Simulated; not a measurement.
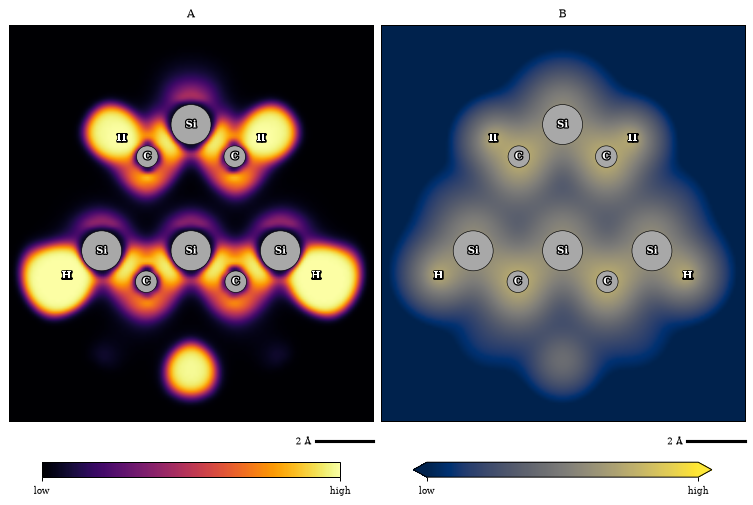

C13H30Si13: 2 fields on the plane of atoms C15, Si7 and C23, with unlabelled colour scales. Grey discs cover the atomic cores.

Geometry: PBE-D4/def2-SVP.

Level of theory: RKS PBE0-D4/def2-SVP.

C13H30Si13 (Si13C13 zinc blende bond sphere), 56 atoms.

### Which field does each panel show? The fields are: electron density and electron localisation function.

Panel A: electron localisation function. Panel B: electron density. From the grid: C–Si (1.90 Å): the density is about 0.89 e/Å³ at the midpoint; the ELF peaks at about 0.95 between the atoms, as expected for a shared electron pair. C–H (1.11 Å): the density is about 1.8 e/Å³ at the midpoint; the ELF climbs to about 1 towards the hydrogen, as it does in any bond to H (an ordinary covalent bond to hydrogen).

Time and hardware: the PBE0-D4/def2-SVP single point behind this (56 atoms in its input) needed 12 s of wall time on one NVIDIA H100 GPU, with 2 threads of AMD EPYC 7R13. The host and GPU were shared with other jobs. The program was a development build.
